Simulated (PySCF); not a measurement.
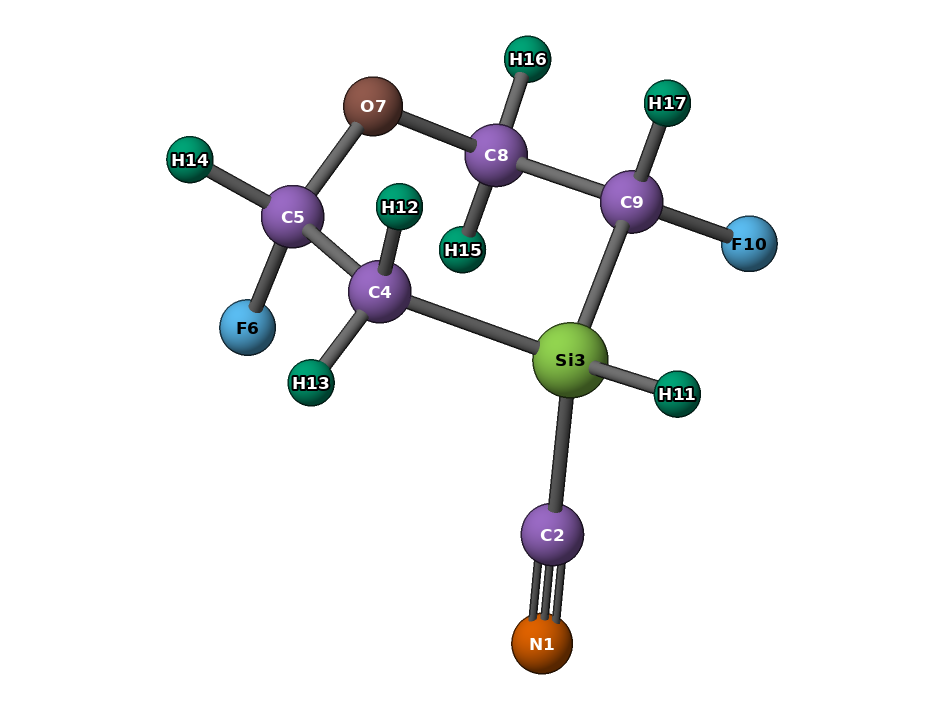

The questions are on Mulliken charges. The computed structure is the end point of a PBE0-D3(BJ)/def2-SVP optimisation. No frequency run is at hand to confirm it as a minimum. Properties computed with PBE0/pcSseg-1 in acetonitrile (IEF-PCM) (PySCF 2.14.0).

List the Mulliken charges.

```tsv
atom	value (e)
N1	−0.27
C2	−0.16
Si3	0.87
C4	−0.56
C5	0.39
F6	−0.34
O7	−0.51
C8	0.03
C9	−0.10
F10	−0.34
H11	0.00
H12	0.19
H13	0.19
H14	0.14
H15	0.14
H16	0.15
H17	0.17
```

Mulliken values depend strongly on the basis set and can even reverse the polarity of a bond.

Time and hardware: the PBE0/pcSseg-1 NMR shielding run behind this (17 atoms in its input) took 69 s on one thread of Arm Neoverse N1, with a peak memory of 1 GiB. The host was shared, so the time is rough.
